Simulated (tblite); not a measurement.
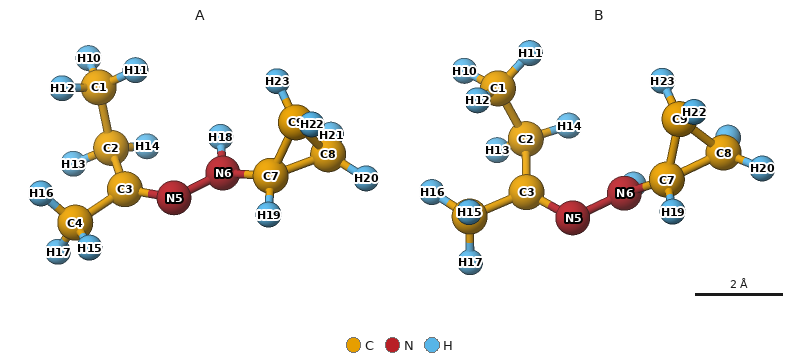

Two geometries of C$_{7}$H$_{14}$N$_{2}$, drawn at one scale. One is the start of a relaxation, the other its converged end. A ball-and-stick model, seen at a tilt.

The calculation used tblite, GFN2-xTB geometry optimisation, gas phase. 

> Which geometry has the lower energy?

Structure A is the relaxed one. The largest move after the best rigid fit is that of H18, 1.30 Å. Largest moves by element: H 1.30 Å, N 0.50 Å, C 0.49 Å. Some distances before and after: N5–N6 1.401 → 1.343 Å, C1–H10 1.128 → 1.088 Å, C7–H19 1.121 → 1.081 Å, N6–C7 1.457 → 1.423 Å. Bond angles that change, for instance: C3–N5–N6 115.6° → 123.7°, N6–C7–H19 117.0° → 110.2°, H16–C4–H17 113.9° → 107.9°. Groups turn about C3–C4 by about 60°, C1–C2 by about 50°, C2–C3 by about 30°. After 123 geometry steps the energy has fallen by 28.3 kcal/mol.

Cost: the GFN2-xTB geometry optimisation behind this (23 atoms in its input) took 0.79 s of wall time on one thread of Arm Neoverse V2, with a peak memory of 0.18 GiB. The host was shared with other jobs.
